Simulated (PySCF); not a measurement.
# Geometry relaxation, with input and output: C$_{2}$H$_{7}$P (charge +1) (part 1 of 2)

C$_{2}$H$_{7}$P (dimethylphosphine), charge +1, multiplicity 2, computed with HF/3-21G, UHF (PySCF 2.14.0).

The atoms were displaced at random from an optimised geometry. The geometry is that of the parent species in another charge or spin state. Figures and captions count atoms from 1; the log counts them from 0 in places.

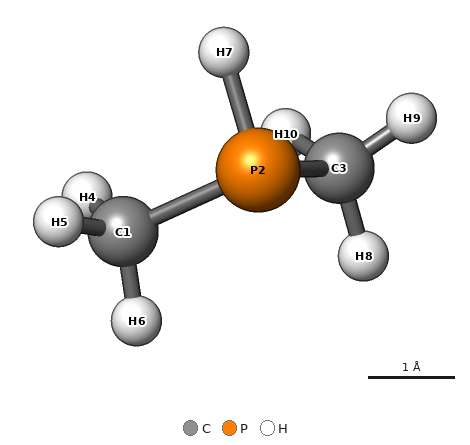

Figure 1. The structure as given in the input (ball-and-stick view, seen at a tilt; atoms are numbered from 1 in the order of the input).

### Input (run.py)
```python
from pyscf import gto, symm
from pyscf.hessian import thermo
from pyscf.geomopt.geometric_solver import kernel as optimise

molecule = gto.Mole()
molecule.atom = '''
C   -0.936308   0.544257  -0.904462
P    0.619168   0.867984  -0.012758
C    0.678241  -0.599963   1.135735
H   -1.079323  -0.451594  -1.262850
H   -1.004661   1.239628  -1.783127
H   -1.738860   0.789653  -0.246260
H    1.508228   0.311403  -0.995910
H   -0.077420  -0.467330   1.921441
H    1.610315  -0.704970   1.567342
H    0.437207  -1.579231   0.596946
'''
molecule.verbose = 3
molecule.basis = '3-21g'
molecule.spin = 1
molecule.max_memory = 1860
molecule.charge = 1
molecule.build()

hf = molecule.UHF()
hf.conv_tol = 1e-10
hf = hf.newton()
converged, mol_eq = optimise(hf, maxsteps=80)
print('converged:', converged)
print(mol_eq.tostring())

hf.reset(mol_eq)
molecule = mol_eq
hf.kernel()
energy = hf.e_tot
print('Final energy', energy)
hess = hf.Hessian().kernel()
modes = thermo.harmonic_analysis(molecule, hess)
thermo.dump_normal_mode(molecule, modes)
symm.geom.TOLERANCE = 1e-3  # for the symmetry number
th = thermo.thermo(hf, modes['freq_au'], 298.15, 101325)
thermo.dump_thermo(molecule, th)
```

Hardware: 1 thread of Arm Neoverse V1, 24 GiB of memory available, shared host.

Launch command:
```bash
OMP_NUM_THREADS=1 python run.py
```

### What the program printed
```
#|     Arguments passed to driver run_optimizer():      |#
customengine              <pyscf.geomopt.geometric_solver.PySCFEngine object>
maxiter                   80
----------------------------------------------------------
Custom engine selected.
Bonds will be generated from interatomic distances less than 1.20 times sum of covalent radii
30 internal coordinates being used (instead of 30 Cartesians)
Internal coordinate system (atoms numbered from 1):
Distance 1-2
Distance 1-4
Distance 1-5
Distance 1-6
Distance 2-3
Distance 2-7
Distance 3-8
Distance 3-9
Distance 3-10
Angle 2-1-4
Angle 2-1-5
Angle 2-1-6
Angle 4-1-5
Angle 4-1-6
Angle 5-1-6
Angle 1-2-3
Angle 1-2-7
Angle 3-2-7
Angle 2-3-8
Angle 2-3-9
Angle 2-3-10
Angle 8-3-9
Angle 8-3-10
Angle 9-3-10
Dihedral 4-1-2-3
Dihedral 4-1-2-7
Dihedral 5-1-2-3
Dihedral 5-1-2-7
Dihedral 6-1-2-3
Dihedral 6-1-2-7
Dihedral 1-2-3-8
Dihedral 1-2-3-9
Dihedral 1-2-3-10
Dihedral 7-2-3-8
Dihedral 7-2-3-9
Dihedral 7-2-3-10
Translation-X 1-10
Translation-Y 1-10
Translation-Z 1-10
Rotation-A 1-10
Rotation-B 1-10
Rotation-C 1-10
<class 'geometric.internal.Distance'> : 9
<class 'geometric.internal.Angle'> : 15
<class 'geometric.internal.Dihedral'> : 12
<class 'geometric.internal.TranslationX'> : 1
<class 'geometric.internal.TranslationY'> : 1
<class 'geometric.internal.TranslationZ'> : 1
<class 'geometric.internal.RotationA'> : 1
<class 'geometric.internal.RotationB'> : 1
<class 'geometric.internal.RotationC'> : 1
> ===== Optimization Info: ====
> Job type: Energy minimization
> Maximum number of optimization cycles: 80
> Initial / maximum trust radius (Angstrom): 0.100 / 0.300
> Convergence Criteria:
> Will converge when all 5 criteria are reached:
>  |Delta-E| < 1.00e-06
>  RMS-Grad  < 3.00e-04
>  Max-Grad  < 4.50e-04
>  RMS-Disp  < 1.20e-03
>  Max-Disp  < 1.80e-03
> === End Optimization Info ===

Geometry optimization cycle 1
Cartesian coordinates (Angstrom)
 Atom        New coordinates             dX        dY        dZ
   C  -0.936308   0.544257  -0.904462    0.000000  0.000000  0.000000
   P   0.619168   0.867984  -0.012758    0.000000  0.000000  0.000000
   C   0.678241  -0.599963   1.135735    0.000000  0.000000  0.000000
   H  -1.079323  -0.451594  -1.262850    0.000000  0.000000  0.000000
   H  -1.004661   1.239628  -1.783127    0.000000  0.000000  0.000000
   H  -1.738860   0.789653  -0.246260    0.000000  0.000000  0.000000
   H   1.508228   0.311403  -0.995910    0.000000  0.000000  0.000000
   H  -0.077420  -0.467330   1.921441    0.000000  0.000000  0.000000
   H   1.610315  -0.704970   1.567342    0.000000  0.000000  0.000000
   H   0.437207  -1.579231   0.596946    0.000000  0.000000  0.000000

WARN: Mole.unit (angstrom) is changed to Bohr

WARN: HOMO -0.250022430166424 >= LUMO -0.250022430166424

converged SCF energy = -418.052286564568  <S^2> = 0.75428317  2S+1 = 2.0042786
--------------- SecondOrderUHF_Scanner gradients ---------------
         x                y                z
0 C     0.0297794621    -0.0598986169     0.0288985560
1 P    -0.0169224031     0.0708229209     0.0303684343
2 C     0.0457373181     0.0174316922    -0.0130745397
3 H    -0.0136167487     0.0144858065    -0.0017007881
4 H     0.0009844613     0.0164671543    -0.0185157978
5 H     0.0139487042    -0.0011083708    -0.0036319461
6 H    -0.0091607901    -0.0265638043    -0.0060192381
7 H    -0.0090368919     0.0032411524     0.0058437318
8 H    -0.0361026780     0.0018777665    -0.0181996450
9 H    -0.0056104338    -0.0367557007    -0.0039687673
----------------------------------------------
cycle 1: E = -418.052286565  dE = -418.052  norm(grad) = 0.138966
Step    0 : Gradient = 4.394e-02/7.890e-02 (rms/max) Energy = -418.0522865646
Hessian Eigenvalues: 2.30000e-02 2.30000e-02 5.00000e-02 ... 3.74846e-01 3.76690e-01 4.24009e-01

Geometry optimization cycle 2
Cartesian coordinates (Angstrom)
 Atom        New coordinates             dX        dY        dZ
   C  -0.999683   0.594412  -0.967387   -0.063375  0.050155 -0.062925
   P   0.593304   0.762676  -0.034625   -0.025864 -0.105308 -0.021867
   C   0.715267  -0.639561   1.204112    0.037026 -0.039598  0.068377
   H  -1.120730  -0.405988  -1.353639   -0.041407  0.045606 -0.090789
   H  -1.030437   1.300920  -1.802752   -0.025776  0.061292 -0.019625
   H  -1.832819   0.836460  -0.324879   -0.093959  0.046807 -0.078619
   H   1.524774   0.299119  -1.007491    0.016546 -0.012284 -0.011581
   H  -0.022856  -0.516074   1.991759    0.054564 -0.048744  0.070318
   H   1.690358  -0.702032   1.639493    0.080043  0.002938  0.072151
   H   0.499409  -1.580096   0.671505    0.062202 -0.000865  0.074559
converged SCF energy = -418.07579028707  <S^2> = 0.75400164  2S+1 = 2.0039976
--------------- SecondOrderUHF_Scanner gradients ---------------
         x                y                z
0 C     0.0188570701    -0.0282847504     0.0052173851
1 P    -0.0084253441     0.0436856335     0.0207333535
2 C     0.0160584692     0.0041343822    -0.0119222120
3 H    -0.0066703438     0.0055124224    -0.0020298558
4 H    -0.0035192498     0.0058768761    -0.0057250544
5 H     0.0016462823     0.0019932575    -0.0018030016
6 H    -0.0044427712    -0.0178141702    -0.0050407899
7 H    -0.0031392858    -0.0001954757     0.0023242950
8 H    -0.0082037660    -0.0026674576    -0.0015741606
9 H    -0.0021610610    -0.0122407179    -0.0001799593
----------------------------------------------
cycle 2: E = -418.075790287  dE = -0.0235037  norm(grad) = 0.0691888
Step    1 : Displace = 9.813e-02/1.311e-01 (rms/max) Trust = 1.000e-01 (=) Grad = 2.188e-02/4.908e-02 (rms/max) E (change) = -418.0757902871 (-2.350e-02) Quality = 0.935
Hessian Eigenvalues: 2.30000e-02 2.30068e-02 5.00000e-02 ... 3.74130e-01 3.78158e-01 4.27271e-01

Geometry optimization cycle 3
Cartesian coordinates (Angstrom)
 Atom        New coordinates             dX        dY        dZ
   C  -1.041494   0.612403  -0.987429   -0.041810  0.017990 -0.020042
   P   0.588565   0.638033  -0.091108   -0.004739 -0.124643 -0.056483
   C   0.705374  -0.671716   1.233739   -0.009893 -0.032155  0.029628
   H  -1.147997  -0.386420  -1.397815   -0.027267  0.019568 -0.044176
   H  -1.011496   1.343050  -1.781418    0.018940  0.042131  0.021334
   H  -1.854384   0.833589  -0.310321   -0.021565 -0.002871  0.014557
   H   1.582590   0.358304  -1.040013    0.057816  0.059185 -0.032522
   H  -0.027907  -0.508112   2.009180   -0.005051  0.007961  0.017420
   H   1.700766  -0.655727   1.648289    0.010408  0.046305  0.008795
   H   0.522570  -1.613566   0.732993    0.023161 -0.033470  0.061488
converged SCF energy = -418.086375437672  <S^2> = 0.75478178  2S+1 = 2.0047761
--------------- SecondOrderUHF_Scanner gradients ---------------
         x                y                z
0 C     0.0008053938    -0.0044597648    -0.0013806381
1 P     0.0005637100     0.0112100720     0.0040199103
2 C    -0.0011059406    -0.0049494408    -0.0010576873
3 H     0.0021459667    -0.0007689069     0.0009660890
4 H     0.0018967602     0.0002106349     0.0015983718
5 H    -0.0005320256     0.0005806505     0.0002928446
6 H    -0.0029225766    -0.0058123798    -0.0015007675
7 H     0.0002047509    -0.0007245527     0.0004391515
8 H    -0.0009558781     0.0015944097    -0.0019176779
9 H    -0.0001001605     0.0031192780    -0.0014595964
----------------------------------------------
cycle 3: E = -418.086375438  dE = -0.0105852  norm(grad) = 0.0163951
Step    2 : Displace = 6.756e-02/1.374e-01 (rms/max) Trust = 1.414e-01 (+) Grad = 5.185e-03/1.192e-02 (rms/max) E (change) = -418.0863754377 (-1.059e-02) Quality = 1.191
Hessian Eigenvalues: 2.29998e-02 2.30028e-02 4.41612e-02 ... 3.74341e-01 3.78517e-01 4.26227e-01

Geometry optimization cycle 4
Cartesian coordinates (Angstrom)
 Atom        New coordinates             dX        dY        dZ
   C  -1.059857   0.621639  -1.010433   -0.018363  0.009237 -0.023004
   P   0.588239   0.572243  -0.125614   -0.000326 -0.065790 -0.034506
   C   0.720270  -0.692517   1.246342    0.014896 -0.020800  0.012603
   H  -1.216415  -0.354481  -1.458623   -0.068418  0.031939 -0.060808
   H  -1.035631   1.378783  -1.780502   -0.024135  0.035733  0.000915
   H  -1.847490   0.830194  -0.303242    0.006894 -0.003395  0.007080
   H   1.627222   0.402256  -1.045615    0.044632  0.043952 -0.005602
   H  -0.028511  -0.492735   1.996892   -0.000604  0.015378 -0.012288
   H   1.706048  -0.640932   1.685568    0.005282  0.014795  0.037279
   H   0.562712  -1.674614   0.811324    0.040142 -0.061048  0.078330
converged SCF energy = -418.088711546014  <S^2> = 0.75609508  2S+1 = 2.0060858
--------------- SecondOrderUHF_Scanner gradients ---------------
         x                y                z
0 C    -0.0016676738     0.0013755596    -0.0004956595
1 P     0.0021673478     0.0051427919     0.0018341223
2 C    -0.0006202550    -0.0008843335     0.0011722843
3 H     0.0006979959    -0.0007785853     0.0003025078
4 H    -0.0002533855    -0.0005875362    -0.0003122854
5 H     0.0004405468    -0.0008255977    -0.0008341033
6 H    -0.0015323623    -0.0023429905    -0.0002057225
7 H     0.0009583397    -0.0002063263    -0.0005666181
8 H    -0.0002652395    -0.0003005497    -0.0000475516
9 H     0.0000746858    -0.0005924323    -0.0008469740
----------------------------------------------
cycle 4: E = -418.088711546  dE = -0.00233611  norm(grad) = 0.00745868
Step    3 : Displace = 6.008e-02/1.074e-01 (rms/max) Trust = 2.000e-01 (+) Grad = 2.359e-03/5.874e-03 (rms/max) E (change) = -418.0887115460 (-2.336e-03) Quality = 1.300
Hessian Eigenvalues: 2.29970e-02 2.30088e-02 2.71581e-02 ... 3.74411e-01 3.79837e-01 4.26383e-01

Geometry optimization cycle 5
Cartesian coordinates (Angstrom)
 Atom        New coordinates             dX        dY        dZ
   C  -1.067614   0.616974  -1.019555   -0.007757 -0.004666 -0.009122
   P   0.584177   0.524573  -0.149378   -0.004063 -0.047670 -0.023765
   C   0.724656  -0.702785   1.249795    0.004386 -0.010269  0.003453
   H  -1.261409  -0.336972  -1.498268   -0.044994  0.017509 -0.039645
   H  -1.030774   1.399862  -1.763114    0.004857  0.021079  0.017388
   H  -1.838163   0.826747  -0.291837    0.009327 -0.003447  0.011405
   H   1.649979   0.425887  -1.049810    0.022757  0.023631 -0.004195
   H  -0.036621  -0.485668   1.985795   -0.008110  0.007066 -0.011096
   H   1.705689  -0.616096   1.696576   -0.000359  0.024837  0.011008
   H   0.586668  -1.702684   0.855894    0.023956 -0.028070  0.044570
converged SCF energy = -418.089255012368  <S^2> = 0.75715152  2S+1 = 2.0071388
--------------- SecondOrderUHF_Scanner gradients ---------------
         x                y                z
0 C    -0.0011237063     0.0010390076    -0.0004645683
1 P     0.0009514916     0.0015430994     0.0013071274
2 C    -0.0005303549    -0.0010486361    -0.0005314655
3 H    -0.0000364633    -0.0004688466    -0.0001404601
4 H     0.0003023828    -0.0004960242    -0.0001183537
5 H     0.0001625602    -0.0005020676     0.0001586826
6 H    -0.0001243490    -0.0005613978    -0.0002928446
7 H    -0.0001838489     0.0002543431    -0.0000512379
8 H     0.0004343520     0.0000018435    -0.0000312195
9 H     0.0001479358     0.0002386787     0.0001643396
----------------------------------------------
cycle 5: E = -418.089255012  dE = -0.000543466  norm(grad) = 0.00330538
Step    4 : Displace = 3.671e-02/6.250e-02 (rms/max) Trust = 2.828e-01 (+) Grad = 1.045e-03/2.235e-03 (rms/max) E (change) = -418.0892550124 (-5.435e-04) Quality = 1.203
Hessian Eigenvalues: 2.09163e-02 2.30021e-02 2.30498e-02 ... 3.74118e-01 3.79919e-01 4.26766e-01

Geometry optimization cycle 6
Cartesian coordinates (Angstrom)
 Atom        New coordinates             dX        dY        dZ
   C  -1.069471   0.615572  -1.023010   -0.001857 -0.001402 -0.003455
   P   0.581315   0.508436  -0.157667   -0.002861 -0.016137 -0.008289
   C   0.726912  -0.705262   1.252008    0.002256 -0.002477  0.002213
   H  -1.274479  -0.330388  -1.510715   -0.013070  0.006585 -0.012447
   H  -1.030054   1.407713  -1.757483    0.000720  0.007850  0.005632
   H  -1.836094   0.827913  -0.291588    0.002069  0.001167  0.000249
   H   1.654174   0.430660  -1.050469    0.004195  0.004773 -0.000659
   H  -0.036907  -0.486624   1.984769   -0.000285 -0.000956 -0.001026
   H   1.705234  -0.607127   1.701083   -0.000454  0.008968  0.004507
   H   0.595955  -1.711057   0.869169    0.009287 -0.008373  0.013275
converged SCF energy = -418.089301478147  <S^2> = 0.75753486  2S+1 = 2.0075207
--------------- SecondOrderUHF_Scanner gradients ---------------
         x                y                z
0 C    -0.0004058991     0.0000108965    -0.0001307051
1 P     0.0003195747     0.0002566381     0.0002283622
2 C    -0.0000311851     0.0000902805    -0.0001639020
3 H    -0.0000060299    -0.0000127513     0.0000355250
4 H     0.0000829564    -0.0000225712    -0.0000906422
5 H     0.0001312537    -0.0000961032     0.0000441166
6 H    -0.0000632418    -0.0000125066     0.0000078641
7 H     0.0000361622     0.0000519097     0.0000177204
8 H    -0.0000393987    -0.0000500172     0.0000337570
9 H    -0.0000241925    -0.0002157752     0.0000179039
----------------------------------------------
cycle 6: E = -418.089301478  dE = -4.64658e-05  norm(grad) = 0.000738075
Step    5 : Displace = 1.147e-02/1.920e-02 (rms/max) Trust = 3.000e-01 (+) Grad = 2.334e-04/4.692e-04 (rms/max) E (change) = -418.0893014781 (-4.647e-05) Quality = 1.134
Hessian Eigenvalues: 1.85153e-02 2.30001e-02 2.33373e-02 ... 3.74528e-01 3.80004e-01 4.27459e-01

Geometry optimization cycle 7
Cartesian coordinates (Angstrom)
 Atom        New coordinates             dX        dY        dZ
   C  -1.069873   0.615647  -1.023618   -0.000402  0.000075 -0.000608
   P   0.580218   0.505039  -0.158897   -0.001097 -0.003397 -0.001230
   C   0.727548  -0.705801   1.252901    0.000636 -0.000539  0.000893
   H  -1.276903  -0.328622  -1.513627   -0.002424  0.001765 -0.002912
   H  -1.029548   1.409555  -1.756069    0.000505  0.001842  0.001413
   H  -1.836672   0.828535  -0.292351   -0.000579  0.000622 -0.000763
   H   1.654349   0.429712  -1.050474    0.000175 -0.000948 -0.000005
   H  -0.037060  -0.487599   1.984997   -0.000153 -0.000975  0.000228
   H   1.705717  -0.604539   1.701637    0.000483  0.002588  0.000554
   H   0.598811  -1.712089   0.871598    0.002856 -0.001033  0.002429
converged SCF energy = -418.089303525705  <S^2> = 0.75760277  2S+1 = 2.0075884
--------------- SecondOrderUHF_Scanner gradients ---------------
         x                y                z
0 C    -0.0000909095    -0.0000422002    -0.0000599743
1 P     0.0000607296    -0.0000340014     0.0000742029
2 C     0.0000177334    -0.0000178964    -0.0001237086
3 H    -0.0000062741     0.0000112208     0.0000259670
4 H     0.0000040885    -0.0000253226     0.0000087058
5 H     0.0000262455     0.0000183636     0.0000021763
6 H     0.0000261259     0.0000509586     0.0000246618
7 H    -0.0000039226     0.0000314003     0.0000189555
8 H    -0.0000141203    -0.0000280493    -0.0000043568
9 H    -0.0000196965     0.0000355266     0.0000333704
----------------------------------------------
cycle 7: E = -418.089303526  dE = -2.04756e-06  norm(grad) = 0.000227051
Step    6 : Displace = 2.549e-03/4.179e-03 (rms/max) Trust = 3.000e-01 (=) Grad = 7.180e-05/1.262e-04 (rms/max) E (change) = -418.0893035257 (-2.048e-06) Quality = 1.161
Hessian Eigenvalues: 1.58854e-02 2.29987e-02 2.54449e-02 ... 3.74716e-01 3.80149e-01 4.27177e-01

Geometry optimization cycle 8
Cartesian coordinates (Angstrom)
 Atom        New coordinates             dX        dY        dZ
   C  -1.069981   0.615962  -1.023836   -0.000108  0.000315 -0.000218
   P   0.579737   0.504165  -0.159173   -0.000481 -0.000874 -0.000276
   C   0.727794  -0.705923   1.253439    0.000246 -0.000123  0.000538
   H  -1.277299  -0.327766  -1.514816   -0.000396  0.000857 -0.001189
   H  -1.029254   1.410547  -1.755604    0.000295  0.000993  0.000466
   H  -1.837049   0.828587  -0.292718   -0.000377  0.000052 -0.000367
   H   1.653632   0.428420  -1.050999   -0.000717 -0.001292 -0.000525
   H  -0.037145  -0.488357   1.985323   -0.000086 -0.000758  0.000326
   H   1.705873  -0.603280   1.702105    0.000157  0.001259  0.000467
   H   0.600279  -1.712517   0.872377    0.001468 -0.000428  0.000778
converged SCF energy = -418.089303938897  <S^2> = 0.75761319  2S+1 = 2.0075988
--------------- SecondOrderUHF_Scanner gradients ---------------
         x                y                z
0 C     0.0000258525    -0.0000424589    -0.0000185498
1 P    -0.0000337856    -0.0000593300    -0.0000100779
2 C     0.0000102495     0.0000199047    -0.0000193886
3 H    -0.0000010866    -0.0000021660     0.0000188243
4 H    -0.0000041646    -0.0000010388    -0.0000025414
5 H    -0.0000036136     0.0000350493     0.0000056075
6 H     0.0000218333     0.0000590714     0.0000168233
7 H     0.0000099238     0.0000053229     0.0000178032
8 H     0.0000025716    -0.0000182314    -0.0000104370
9 H    -0.0000277804     0.0000038768     0.0000019365
----------------------------------------------
cycle 8: E = -418.089303939  dE = -4.13191e-07  norm(grad) = 0.000126668
```

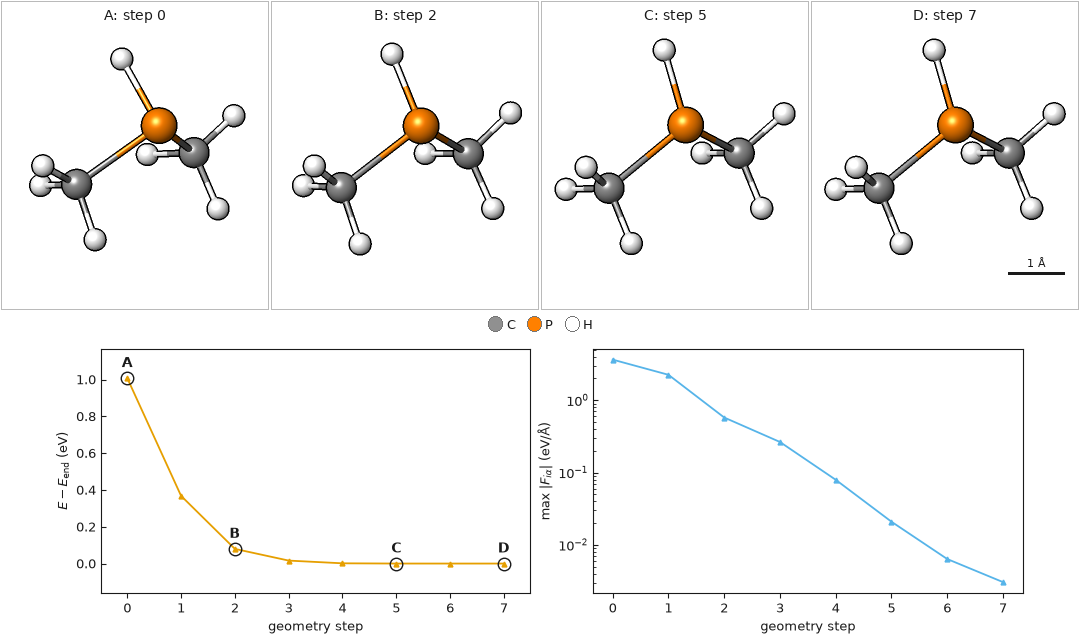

Figure 2. Frames of the relaxation (ball-and-stick view, seen at a tilt) above the curves, on which the letters mark them (steps are counted from 0).

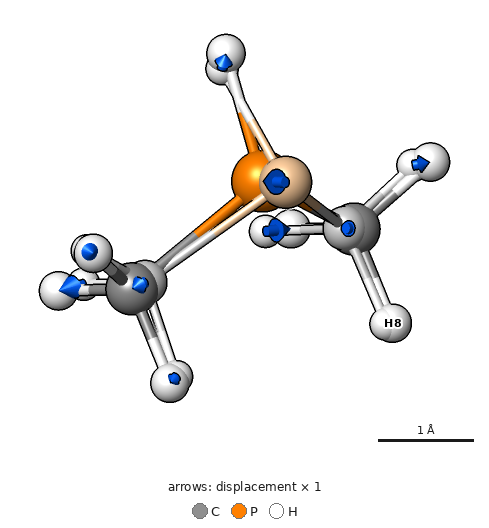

Figure 3. Start (faint) and end (solid) with the displacements as blue arrows, at true length (ball-and-stick view, seen at a tilt). The two geometries are laid on each other by the best rigid fit. The energy falls by 1.007 eV in 7 geometry steps. Largest force component: 3.6 eV/Å at the start, 0.0031 eV/Å at the end. The largest move after the best rigid fit is that of P2, 0.39 Å. Largest moves by element: P 0.39 Å, H 0.35 Å, C 0.19 Å. Among the contacts that change: C3–H10 1.143 → 1.084 Å, C3–H9 1.033 → 1.081 Å, C1–P2 1.822 → 1.866 Å, C1–H5 1.123 → 1.081 Å. Among the angles that change: C3–P2–H7 95.6° → 112.8°, C1–P2–C3 100.9° → 117.4°, C1–P2–H7 97.2° → 112.8°. (Atoms are counted from 1 in the order of the input.)

Timing: the PySCF run behind this (10 atoms in its input) took 14 s of wall time on one thread of Arm Neoverse V1. The machine was shared, so the time is rough.
